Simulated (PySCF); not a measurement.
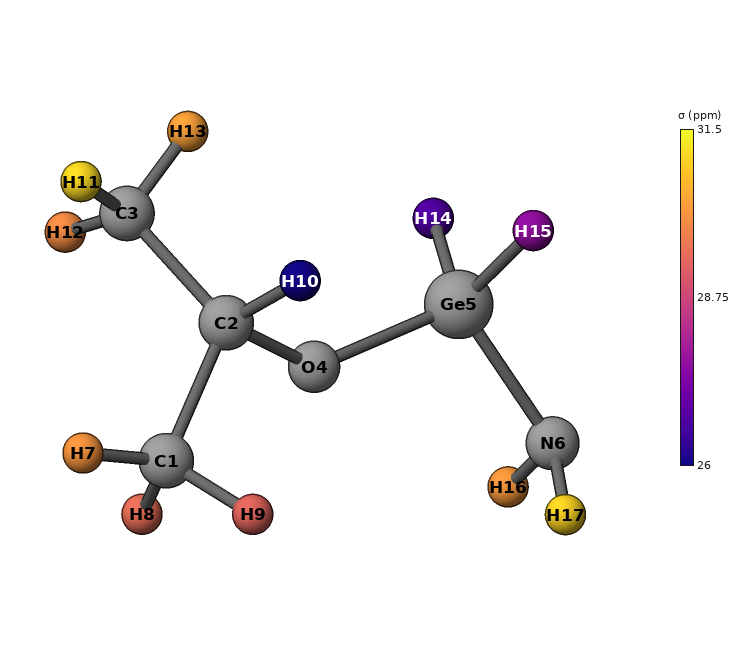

Atoms are coloured by their isotropic NMR shieldings (H only, the others grey). Geometry: a frame of a GFN2-xTB molecular-dynamics simulation, not a minimum. Properties computed with GIAO PBE0/pcSseg-1 NMR shielding, non-relativistic, gas phase (PySCF 2.14.0).

Question: Which H atom is the most shielded (lowest chemical shift)?

Answer: H11 (31.11 ppm).

Question: Which H atom is the least shielded (highest chemical shift)?

Answer: H10 (26.06 ppm).

Question: How wide is the range of H shifts?

Answer: 5.05 ppm.

List the isotropic NMR shieldings of the H atoms.

| atom | σ (ppm) |
| --- | --- |
| H7 | 30.13 |
| H8 | 29.51 |
| H9 | 29.37 |
| H10 | 26.06 |
| H11 | 31.11 |
| H12 | 30.01 |
| H13 | 30.33 |
| H14 | 26.79 |
| H15 | 27.71 |
| H16 | 30.20 |
| H17 | 31.02 |

Timing: the PBE0/pcSseg-1 NMR shielding run behind this (17 atoms in its input) took 67 s of wall time on one thread (processor not recorded).
